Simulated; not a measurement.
# Zn2SnN3: what a guessed cell relaxes into, part 2 of 3

Where does this trial cell of Zn2SnN3 go when cell and atoms are let free?

DFT PBE, scalar-relativistic, plane waves, PAW.

### Step 3. Rough relaxation on the coarse mesh

input.yaml reads:

```yaml
crystal:
  lattice:
    - [3.82500418, 0.0, 0.0]
    - [-1.91250209, 3.31255079, 0.0]
    - [0.0, 0.0, 7.53119341]
  atoms:
    - { symbol: Zn, position: [0.0, 0.0, 0.26510364] }
    - { symbol: Zn, position: [0.0, 0.0, 0.73489636] }
    - { symbol: Sn, position: [0.0, 0.0, 0.0] }
    - { symbol: "N", position: [0.5, 0.0, 0.0] }
    - { symbol: "N", position: [0.0, 0.5, 0.0] }
    - { symbol: "N", position: [0.5, 0.5, 0.0] }
basis:
  ecutwfc: 420
kpoints:
  mp_grid: { grid: [6, 6, 2] }
hamiltonian:
  xc: pbe
scf:
  occupations: { method: gaussian, width: 0.1 }
  lower_state_search: "off"
output:
  forces: true
  stress: true
  eigenvalues: true
relax:
  adjacent_minimum: "off"
  f_tol: 0.04
  max_steps: 70
  cell: { stress_tol: 0.4 }
```

Run with:

```sh
dft run input.yaml --threads 1 --pin off --max-ram 2560MiB --backend cpu --events-out ev --progress --plain --runs-dir out
```

The program printed:

```text
Warning: RAYON_NUM_THREADS=1 ignored (pool sized by the plan → 1); use --threads N
Engine: dft, x86_64-unknown-linux-gnu
Pseudopotentials: kind: paw
Pseudopotential: Zn, paw, valence charge 12, recommended cutoff 420 eV (normal), Zn.paw
Pseudopotential: Sn, paw, valence charge 14, recommended cutoff 420 eV (normal), Sn.paw
Pseudopotential: N, paw, valence charge 5, recommended cutoff 420 eV (normal), N.paw
Functional definition: PBE
  parameter kappa = 0.804
  parameter beta = 0.06672455060314922
  exchange = pbe_x(kappa = kappa, mu = beta*pi^2/3)
  correlation = pbe_c(beta = beta)
Crystal: 6 atoms, lattice volume = 95.424 Å³
Basis set: ecut = 420 eV, 1861 PW (Γ), exchange–correlation on 54×54×108 points (8 copies of the dense FFT grid, shifted against one another)
Bands: 33, of which v1, the nominal top of the filled ones, is band 27 counted from 1 (26 counted from 0)
Symmetry: 24 space group operations
Space group: P6/mmm (ITA 191), of the structure as read, at distance tolerance 4.6e-5 Å
k-points: 14 of 72
Non-local potential: Zn, projectors of the file, l = 0: 2, l = 1: 2, l = 2: 3, l = 3: 1
Non-local potential: Sn, projectors of the file, l = 0: 2, l = 1: 2, l = 2: 2, l = 3: 2
Non-local potential: N, projectors of the file, l = 0: 2, l = 1: 2, l = 2: 1
PAW form: soft (Blöchl's): semilocal exchange-correlation on the pseudo side does not see the compensation charge
PAW one-centre angular grid: Zn, 590 points (default); XC on 64 Gauss nodes
PAW one-centre angular grid: Sn, 590 points (default); XC on 64 Gauss nodes
PAW one-centre angular grid: N, 110 points (default); XC on 64 Gauss nodes
Initial density: superposition of atomic densities (neutral atoms: chi_scale 0, normalization atom), corrected by the library's trained network
Initial wavefunctions: pseudopotential atomic-orbital guess
Functional: x = pbe(κ = 0.804, μ = 0.2195149727645171), c = pbe(β = 0.06672455060314922)
SCF iter   1: F=—  HF=-13790.944831 eV  |F-HF|=—  |Δ(HF+E_count)|=         —  Δρ=1.59e-2  dr2=5.24e-1  ethr=1.77e-3  ⟨swp⟩=6.5  Hψ=2158  notcnv=0
preconditioner: auto → LDOS  [metal: Δε(μ)=0.110 eV  Ē_g=13.298 eV  σ=0.100 eV  W_gap=0.45  n_scr=22 (ndim 8)  ℏωp=27.7 eV  f_vac=0.165  D(μ)=2.50/eV (n_scr^D=22)  β→1.0]
SCF iter   2: F=—  HF=-13792.068868 eV  |F-HF|=—  |Δ(HF+E_count)|=    1.12e0  Δρ=3.96e-2  dr2=7.86e0  ethr=9.89e-4  ⟨swp⟩=3.7  Hψ=958  notcnv=0  defer=18  recentre
SCF iter   3: F=—  HF=-13790.857841 eV  |F-HF|=—  |Δ(HF+E_count)|=    1.21e0  Δρ=7.69e-3  dr2=5.71e-2  ethr=9.89e-4  ⟨swp⟩=3.5  Hψ=941  notcnv=0  defer=20
SCF iter   4: F=—  HF=-13790.849782 eV  |F-HF|=—  |Δ(HF+E_count)|=   8.06e-3  Δρ=2.04e-3  dr2=7.14e-3  ethr=1.08e-4  ⟨swp⟩=1.9  Hψ=777  notcnv=0  defer=17
SCF iter   5: F=—  HF=-13790.849010 eV  |F-HF|=—  |Δ(HF+E_count)|=   7.72e-4  Δρ=7.28e-4  dr2=1.36e-3  ethr=1.35e-5  ⟨swp⟩=1.4  Hψ=522  notcnv=0  defer=17
SCF iter   6: F=—  HF=-13790.848890 eV  |F-HF|=—  |Δ(HF+E_count)|=   1.20e-4  Δρ=3.18e-4  dr2=1.09e-4  ethr=2.56e-6  ⟨swp⟩=2.4  Hψ=649  notcnv=0  defer=17
SCF iter   7: F=—  HF=-13790.848865 eV  |F-HF|=—  |Δ(HF+E_count)|=   2.54e-5  Δρ=2.20e-4  dr2=6.59e-5  ethr=2.06e-7  ⟨swp⟩=2.1  Hψ=703  notcnv=0  defer=17
SCF iter   8: F=—  HF=-13790.848977 eV  |F-HF|=—  |Δ(HF+E_count)|=   1.12e-4  Δρ=5.52e-5  dr2=3.09e-6  ethr=1.24e-7  ⟨swp⟩=1.5  Hψ=447  notcnv=0  defer=17
SCF iter   9: F=—  HF=-13790.848977 eV  |F-HF|=—  |Δ(HF+E_count)|=   8.78e-8  Δρ=4.55e-5  dr2=2.33e-6  ethr=5.82e-9  ⟨swp⟩=2.1  Hψ=731  notcnv=0  defer=17
SCF iter  10: F=—  HF=-13790.848977 eV  |F-HF|=—  |Δ(HF+E_count)|=   1.53e-7  Δρ=2.80e-5  dr2=1.10e-6  ethr=4.40e-9  ⟨swp⟩=1.1  Hψ=439  notcnv=0  defer=17
SCF iter  11: F=-13790.848977 eV  HF=-13790.848977 eV  |F-HF|=3.38e-8  |Δ(HF+E_count)|=   1.01e-7  Δρ=5.21e-6  dr2=3.83e-8  ethr=1.89e-10  ⟨swp⟩=10.6  Hψ=2371  notcnv=0
SCF 1 converged in 11 iterations: F = -13790.848977 eV  dr2 = 3.83e-8
relax step   1: F+E_penalty+E_count = -13790.84897679 eV  Δ(F+E_penalty+E_count) = +0.000e0 eV  max|allowed force component| = 1.297e1 eV/Å  Δτ_max = 0.0000 Å  P = +72.470 GPa  Ω = 95.424 Å³  (11 SCF iters, dr2 threshold 1.00e-7 eV, accepted)
Crystal: 6 atoms, lattice volume = 105.080 Å³
Basis set: ecut = 420 eV, 2079 PW (Γ), exchange–correlation on 54×54×108 points (8 copies of the dense FFT grid, shifted against one another)
Initial density: handed on by an earlier stage of this run
Initial wavefunctions: those handed on with the density
iter 1 solved again at ethr=1.34e-3 eV; its pass at ethr=3.10e-3 eV (dr2=7.08e-1 eV) is discarded
SCF iter   1: F=—  HF=-13797.480101 eV  |F-HF|=—  |Δ(HF+E_count)|=         —  Δρ=2.14e-2  dr2=7.14e-1  ethr=1.34e-3  ⟨swp⟩=1.0  Hψ=2668  notcnv=0
preconditioner: auto → LDOS  [insulator: Δε(μ)=0.366 eV  Ē_g=12.610 eV  σ=0.100 eV  W_gap=0.54  n_scr=24 (ndim 8)  ℏωp=26.4 eV  f_vac=0.168  D(μ)=2.88/eV (n_scr^D=22)  ε∞_Penn≈5.4  β→1.0]
SCF iter   2: F=—  HF=-13797.481784 eV  |F-HF|=—  |Δ(HF+E_count)|=   1.68e-3  Δρ=1.92e-2  dr2=4.12e-1  ethr=1.34e-3  ⟨swp⟩=3.4  Hψ=888  notcnv=0
SCF iter   3: F=—  HF=-13797.364326 eV  |F-HF|=—  |Δ(HF+E_count)|=   1.17e-1  Δρ=5.59e-3  dr2=6.66e-2  ethr=7.77e-4  ⟨swp⟩=2.1  Hψ=886  notcnv=0  defer=15
SCF iter   4: F=—  HF=-13797.351936 eV  |F-HF|=—  |Δ(HF+E_count)|=   1.24e-2  Δρ=2.67e-3  dr2=7.99e-3  ethr=1.26e-4  ⟨swp⟩=2.0  Hψ=747  notcnv=0  defer=15
SCF iter   5: F=—  HF=-13797.350860 eV  |F-HF|=—  |Δ(HF+E_count)|=   1.08e-3  Δρ=1.22e-3  dr2=1.33e-3  ethr=1.51e-5  ⟨swp⟩=2.0  Hψ=697  notcnv=0  defer=15
SCF iter   6: F=—  HF=-13797.350839 eV  |F-HF|=—  |Δ(HF+E_count)|=   2.11e-5  Δρ=5.75e-4  dr2=2.04e-4  ethr=2.51e-6  ⟨swp⟩=2.6  Hψ=745  notcnv=0  defer=15
SCF iter   7: F=—  HF=-13797.350835 eV  |F-HF|=—  |Δ(HF+E_count)|=   4.02e-6  Δρ=1.73e-4  dr2=1.68e-5  ethr=3.86e-7  ⟨swp⟩=2.0  Hψ=669  notcnv=0  defer=15
SCF iter   8: F=-13797.350835 eV  HF=-13797.350835 eV  |F-HF|=6.13e-8  |Δ(HF+E_count)|=   4.16e-7  Δρ=4.10e-5  dr2=5.71e-7  ethr=1.13e-9  ⟨swp⟩=10.4  Hψ=2804  notcnv=0
SCF 2 converged in 8 iterations: F = -13797.350835 eV  dr2 = 5.71e-7
relax step   2: F+E_penalty+E_count = -13797.35083499 eV  Δ(F+E_penalty+E_count) = -6.502e0 eV  max|allowed force component| = 5.021e0 eV/Å  Δτ_max = 0.1950 Å  P = +36.927 GPa  Ω = 105.080 Å³  energy of the carried Pulay correction = -2.674e-2 eV  (8 SCF iters, dr2 threshold 6.00e-7 eV, accepted)
Crystal: 6 atoms, lattice volume = 116.554 Å³
Basis set: ecut = 420 eV, 2247 PW (Γ), exchange–correlation on 54×54×108 points (8 copies of the dense FFT grid, shifted against one another)
iter 1 solved again at ethr=3.47e-4 eV; its pass at ethr=3.10e-3 eV (dr2=1.84e-1 eV) is discarded
SCF iter   1: F=—  HF=-13800.317453 eV  |F-HF|=—  |Δ(HF+E_count)|=         —  Δρ=1.52e-2  dr2=1.85e-1  ethr=3.47e-4  ⟨swp⟩=1.0  Hψ=2737  notcnv=0
preconditioner: auto → LDOS  [insulator: Δε(μ)=0.136 eV  Ē_g=11.935 eV  σ=0.100 eV  W_gap=0.58  n_scr=34 (ndim 8)  ℏωp=25.0 eV  f_vac=0.199  D(μ)=3.15/eV (n_scr^D=22)  ε∞_Penn≈5.4  β→1.0]
SCF iter   2: F=—  HF=-13800.296454 eV  |F-HF|=—  |Δ(HF+E_count)|=   2.10e-2  Δρ=6.89e-3  dr2=9.77e-2  ethr=3.47e-4  ⟨swp⟩=3.0  Hψ=957  notcnv=0
SCF iter   3: F=—  HF=-13800.277735 eV  |F-HF|=—  |Δ(HF+E_count)|=   1.87e-2  Δρ=3.76e-3  dr2=2.90e-2  ethr=1.84e-4  ⟨swp⟩=2.1  Hψ=893  notcnv=0  defer=15
SCF iter   4: F=—  HF=-13800.272269 eV  |F-HF|=—  |Δ(HF+E_count)|=   5.47e-3  Δρ=1.24e-3  dr2=2.98e-3  ethr=5.47e-5  ⟨swp⟩=2.0  Hψ=640  notcnv=0  defer=15
SCF iter   5: F=—  HF=-13800.272048 eV  |F-HF|=—  |Δ(HF+E_count)|=   2.21e-4  Δρ=8.71e-4  dr2=5.28e-4  ethr=5.62e-6  ⟨swp⟩=2.0  Hψ=687  notcnv=0  defer=15
SCF iter   6: F=—  HF=-13800.271816 eV  |F-HF|=—  |Δ(HF+E_count)|=   2.32e-4  Δρ=1.80e-4  dr2=1.74e-5  ethr=9.96e-7  ⟨swp⟩=2.1  Hψ=692  notcnv=0  defer=13
SCF iter   7: F=—  HF=-13800.271822 eV  |F-HF|=—  |Δ(HF+E_count)|=   6.50e-6  Δρ=5.55e-5  dr2=1.49e-6  ethr=3.28e-8  ⟨swp⟩=2.0  Hψ=750  notcnv=0  defer=13
SCF iter   8: F=-13800.271823 eV  HF=-13800.271823 eV  |F-HF|=3.57e-8  |Δ(HF+E_count)|=   6.41e-7  Δρ=9.09e-6  dr2=7.05e-8  ethr=1.13e-9  ⟨swp⟩=10.6  Hψ=2405  notcnv=0
SCF 3 converged in 8 iterations: F = -13800.271823 eV  dr2 = 7.05e-8
relax step   3: F+E_penalty+E_count = -13800.27182277 eV  Δ(F+E_penalty+E_count) = -2.921e0 eV  max|allowed force component| = 2.535e0 eV/Å  Δτ_max = 0.1330 Å  P = +15.142 GPa  Ω = 116.554 Å³  energy of the carried Pulay correction = -5.536e-2 eV  (8 SCF iters, dr2 threshold 6.00e-7 eV, accepted)
[... 13 lines left out ...]
relax step   4: F+E_penalty+E_count = -13801.37469237 eV  Δ(F+E_penalty+E_count) = -1.103e0 eV  max|allowed force component| = 6.264e-1 eV/Å  Δτ_max = 0.1996 Å  P = +5.954 GPa  Ω = 121.447 Å³  energy of the carried Pulay correction = -6.666e-2 eV  (8 SCF iters, dr2 threshold 6.00e-7 eV, accepted)
[... 13 lines left out ...]
relax step   5: F+E_penalty+E_count = -13801.48726256 eV  Δ(F+E_penalty+E_count) = -1.126e-1 eV  max|allowed force component| = 1.054e-1 eV/Å  Δτ_max = 0.0245 Å  P = -2.507 GPa  Ω = 135.100 Å³  energy of the carried Pulay correction = -9.569e-2 eV  (8 SCF iters, dr2 threshold 6.00e-7 eV, accepted)
[... 12 lines left out ...]
relax step   6: F+E_penalty+E_count = -13801.53648719 eV  Δ(F+E_penalty+E_count) = -4.922e-2 eV  max|allowed force component| = 8.318e-3 eV/Å  Δτ_max = 0.0136 Å  P = +0.072 GPa  Ω = 130.286 Å³  energy of the carried Pulay correction = -8.585e-2 eV  (7 SCF iters, dr2 threshold 6.00e-7 eV, accepted)
[... 13 lines left out ...]
relax step   7: F+E_penalty+E_count = -13801.78795344 eV  Δ(F+E_penalty+E_count) = -2.515e-1 eV  max|allowed force component| = 1.069e-2 eV/Å  Δτ_max = 0.0000 Å  P = +2.184 GPa  Ω = 130.286 Å³  stress off target by 2.60e0 GPa  SCF on the basis re-selected at this cell (its energy is not comparable with the rows above)  (8 SCF iters)
[... 13 lines left out ...]
relax step   8: F+E_penalty+E_count = -13801.81331057 eV  Δ(F+E_penalty+E_count) = -2.536e-2 eV  max|allowed force component| = 4.195e-4 eV/Å  Δτ_max = 0.0034 Å  P = +0.536 GPa  Ω = 134.129 Å³  energy of the carried Pulay correction = -7.017e-3 eV  (7 SCF iters, dr2 threshold 6.00e-7 eV, accepted)
[... 11 lines left out ...]
relax step   9: F+E_penalty+E_count = -13801.81319333 eV  Δ(F+E_penalty+E_count) = +1.172e-4 eV  max|allowed force component| = 1.995e-3 eV/Å  Δτ_max = 0.0009 Å  P = +0.087 GPa  Ω = 135.342 Å³  energy of the carried Pulay correction = -9.505e-3 eV  (6 SCF iters, dr2 threshold 6.00e-7 eV, accepted)
iter 1 solved again at ethr=6.10e-7 eV; its pass at ethr=3.10e-3 eV (dr2=3.23e-4 eV) is discarded
SCF iter   1: F=—  HF=-13801.816816 eV  |F-HF|=—  |Δ(HF+E_count)|=         —  Δρ=3.25e-4  dr2=1.50e-5  ethr=6.10e-7  ⟨swp⟩=3.0  Hψ=3119  notcnv=0
preconditioner: auto → LDOS  [metal: Δε(μ)=0.030 eV  Ē_g=11.155 eV  σ=0.100 eV  W_gap=0.17  n_scr=34 (ndim 8)  ℏωp=23.2 eV  f_vac=0.236  D(μ)=6.81/eV (n_scr^D=66)  β→1.0]
SCF iter   2: F=—  HF=-13801.822936 eV  |F-HF|=—  |Δ(HF+E_count)|=   6.12e-3  Δρ=6.95e-5  dr2=1.28e-5  ethr=2.83e-8  ⟨swp⟩=2.1  Hψ=774  notcnv=0
SCF iter   3: F=—  HF=-13801.822925 eV  |F-HF|=—  |Δ(HF+E_count)|=   1.14e-5  Δρ=3.48e-5  dr2=1.20e-6  ethr=2.41e-8  ⟨swp⟩=2.0  Hψ=711  notcnv=0
SCF iter   4: F=—  HF=-13801.822928 eV  |F-HF|=—  |Δ(HF+E_count)|=   3.37e-6  Δρ=2.68e-5  dr2=6.21e-7  ethr=2.26e-9  ⟨swp⟩=2.0  Hψ=703  notcnv=0
SCF iter   5: F=—  HF=-13801.822931 eV  |F-HF|=—  |Δ(HF+E_count)|=   2.76e-6  Δρ=1.01e-5  dr2=1.63e-7  ethr=1.17e-9  ⟨swp⟩=2.0  Hψ=635  notcnv=0
SCF iter   6: F=—  HF=-13801.822931 eV  |F-HF|=—  |Δ(HF+E_count)|=   5.57e-7  Δρ=3.16e-6  dr2=1.22e-8  ethr=3.07e-10  ⟨swp⟩=2.1  Hψ=683  notcnv=0
SCF iter   7: F=-13801.822931 eV  HF=-13801.822931 eV  |F-HF|=5.00e-10  |Δ(HF+E_count)|=   9.97e-9  Δρ=8.77e-7  dr2=1.11e-9  ethr=7.25e-12  ⟨swp⟩=5.2  Hψ=1751  notcnv=0
SCF 10 converged in 7 iterations: F = -13801.822931 eV  dr2 = 1.11e-9
relax step  10: F+E_penalty+E_count = -13801.82293144 eV  Δ(F+E_penalty+E_count) = -9.738e-3 eV  max|allowed force component| = 1.647e-3 eV/Å  Δτ_max = 0.0000 Å  P = +0.093 GPa  Ω = 135.342 Å³  stress off target by 1.31e-1 GPa  SCF on the basis re-selected at this cell (its energy is not comparable with the rows above)  (7 SCF iters)
basis re-selected at this cell: Δ(F+E_penalty+E_count) = -9.738e-3 eV, ΔP = +0.006 GPa vs the last step (what re-selecting the basis moved, of the pressure what is left beyond the Pulay correction that the steps carried, after the strain that the cell walked since its last selection, with what the two solves' SCF thresholds leave and, on support functions, any second-order correction that the steps lacked; it is no measure of the basis error at this ecutwfc). This SCF's stress stands 1.31e-1 GPa from its target on what of the cell is left free (relax.cell.stress_tol is 4.00e-1 GPa) and its largest allowed force component is 1.65e-3 eV/Å (relax.f_tol is 4.00e-2 eV/Å): within both
SCF converged after 7 iterations
Free energy (F): -13801.822931 eV
Harris-Foulkes:  -13801.822931 eV  (|F-HF|=5.00e-10)
Internal energy: -13801.788874 eV  (E = F + TS)
E sigma→0 (E₀):  -13801.805903 eV
Entropy (-TS):   -0.034058 eV (-5.676 meV/atom)
Fermi energy:    4.073101 eV
--- Per-component energies (eV) ---
  E_band       = -266.786177
  E_kinetic    = 813.241843
  E_local      = -6994.417804  (includes V_loc(G=0)·N_el)
  E_nonlocal   = 1335.208078
  E_hartree    = 3098.758755
  E_xc         = -825.466074
  E_vxc        = -413.253224  (∫ρ·V_xc dr)
  E_paw        = -8172.182079  (= ΣΔE_a)
  E_vpaw       = -1205.082374  (= ΣTr[D̂ρ^β])
  E_aug_tail   = -0.000417  (compensation charges beyond the density's cutoff)
  E_ewald      = -3056.931175
  E_smearing   = -0.034058  (= −TS)
  E_closure    = -0.000000  (closes the sum)
  Σ components = -13801.822931   (vs F -13801.822931, Δ=0.00e0)
--- Forces (eV/Å), atoms counted from 1 ---
  atom   1  Zn    -0.00000000    -0.00000000     0.00164736
  atom   2  Zn     0.00000000     0.00000000    -0.00164736
  atom   3  Sn     0.00000000     0.00000000     0.00000000
  atom   4  N      0.00000000     0.00000000     0.00000000
  atom   5  N     -0.00000000    -0.00000000     0.00000000
  atom   6  N     -0.00000000     0.00000000     0.00000000
  max |Σ_I F_I| component: 4.34e-19 eV/Å
--- Stress (GPa, compression-positive) ---
        0.131043      -0.000000       0.000000
       -0.000000       0.131043      -0.000000
        0.000000      -0.000000       0.016120
  P = ⅓ Tr σ = 0.0927 GPa (0.927 kbar)
--- Band table (eV; the first three rows and the last of 14) ---
  k-point 0: bands = ["-17.3129", "-17.1760", "-17.1760", "-17.0661", "-17.0661", "-12.2020", "-7.0333", "-7.0333", "-3.3368", "-3.0435", "-3.0435", "-2.8876", "-2.8876", "-2.8364", "-2.8364", "-2.7531", "-2.7137", "-2.7137", "-1.8434", "-1.8434", "-1.4644", "-0.9310", "-0.7503", "1.4455", "3.3465", "4.0832", "4.0832", "5.1922", "7.4291", "7.4291", "7.8966", "8.4748", "8.4748"]
  k-point 1: bands = ["-17.3129", "-17.1760", "-17.1760", "-17.0661", "-17.0661", "-12.2014", "-7.0333", "-7.0333", "-3.3726", "-3.0108", "-3.0108", "-2.8897", "-2.8897", "-2.8344", "-2.8344", "-2.7625", "-2.7625", "-2.7434", "-1.8253", "-1.8253", "-1.4643", "-1.3616", "0.2266", "0.7620", "4.0821", "4.0821", "4.2121", "5.1929", "5.5367", "7.4336", "7.4336", "8.3283", "8.3283"]
  k-point 2: bands = ["-17.2968", "-17.1759", "-17.1594", "-17.0685", "-17.0668", "-12.0204", "-7.6692", "-7.2845", "-3.4299", "-3.0405", "-3.0309", "-2.8895", "-2.8811", "-2.8373", "-2.8312", "-2.7475", "-2.7180", "-2.7145", "-2.3829", "-1.2939", "-0.8210", "-0.6869", "-0.3101", "2.4522", "3.2936", "3.8387", "4.0525", "4.9101", "6.8065", "7.0558", "7.2995", "7.9814", "8.1601"]
  k-point 13: bands = ["-17.2383", "-17.1406", "-17.1406", "-17.0730", "-17.0730", "-10.2399", "-10.2399", "-8.6476", "-3.3491", "-3.0937", "-3.0295", "-3.0295", "-2.8774", "-2.8774", "-2.8258", "-2.8258", "-2.7222", "-2.7222", "-2.3148", "0.1713", "1.0731", "1.0731", "2.0984", "2.0984", "2.8991", "3.4788", "4.1353", "4.1353", "5.4934", "5.7029", "5.7029", "6.0990", "7.5675"]
--- Relaxed structure (8 steps of the walk, 8 accepted, 2 SCFs on fresh bases) ---
  F+E_penalty+E_count = -13801.82293144 eV   max|allowed force component| = 1.647e-3 eV/Å   (the final SCF, on the basis selected at the relaxed cell)
  cell:  # Å, volume = 135.3421 Å³
    - [4.434810758272784, 0.0, 0.0]
    - [-2.217405379136392, 3.8406587776407592, 0.0]
    - [0.0, 0.0, 7.946063712949235]
  atoms:
    - { symbol: Zn, position: [2.647038649697442e-35, 2.8464565882662334e-35, 0.3396461056832332] }
    - { symbol: Zn, position: [-3.244643941113319e-35, -5.450661551999168e-36, 0.6603538943167667] }
    - { symbol: Sn, position: [-1.79781261956363e-35, -4.7844695845326045e-35, -6.142358876521651e-19] }
    - { symbol: N, position: [0.5, 2.725330775999585e-35, -6.142358876521651e-19] }
    - { symbol: N, position: [5.551115123125783e-17, 0.5000000000000001, -6.142358876521651e-19] }
    - { symbol: N, position: [0.5, 0.5000000000000001, -6.142358876521651e-19] }
```

Run time: 93 s. Hardware: 1 thread of Intel Xeon at 2.50GHz (Skylake/Cascade Lake), shared host; peak memory 0.44 GiB.

The steps of the relaxation:

| step | E - E(step 1) (eV/cell) | largest force component (eV/Å) | pressure (GPa) | volume (Å³) |
| --- | --- | --- | --- | --- |
| 1 | 0.0000 | 12.9732 | 72.47 | 95.42 |
| 2 | -6.5019 | 5.0214 | 36.93 | 105.08 |
| 3 | -9.4228 | 2.5352 | 15.14 | 116.55 |
| 4 | -10.5257 | 0.6264 | 5.95 | 121.45 |
| 5 | -10.6383 | 0.1053 | -2.51 | 135.10 |
| 6 | -10.6875 | 0.0083 | 0.07 | 130.29 |
| 7 | -10.9390 | 0.0107 | 2.18 | 130.29 |
| 8 | -10.9643 | 0.0004 | 0.54 | 134.13 |
| 9 | -10.9642 | 0.0020 | 0.09 | 135.34 |
| 10 | -10.9740 | 0.0016 | 0.09 | 135.34 |

Step 1 is the start. Steps 7, 10 each repeat the geometry before them on a plane-wave basis chosen anew, so the energy can jump there without any move.

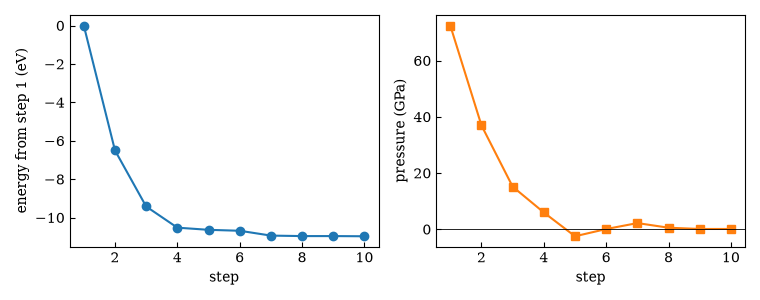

Energy and pressure along the relaxation.

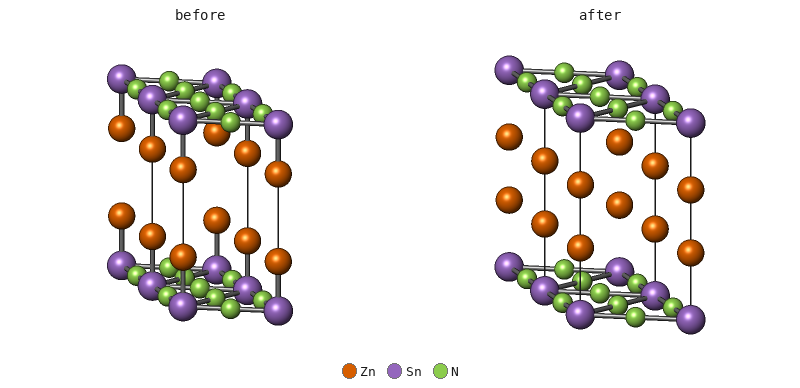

The structure before (left) and after (right) the relaxation, drawn at the same scale.

|  | before | after | change |
| --- | --- | --- | --- |
| a (Å) | 3.825 | 4.435 | +15.9 % |
| b (Å) | 3.825 | 4.435 | +15.9 % |
| c (Å) | 7.531 | 7.946 | +5.5 % |
| volume (Å³/atom) | 15.90 | 22.56 | +41.8 % |
| shortest distance (Å) | 1.913 | 2.217 | +15.9 % |
| space group (0.01 Å) | P6/mmm | P6/mmm | same |

The run keeps the 24 symmetry operations of the start, so it could not have lowered the symmetry.

(Part 2 of 3 ends here.)
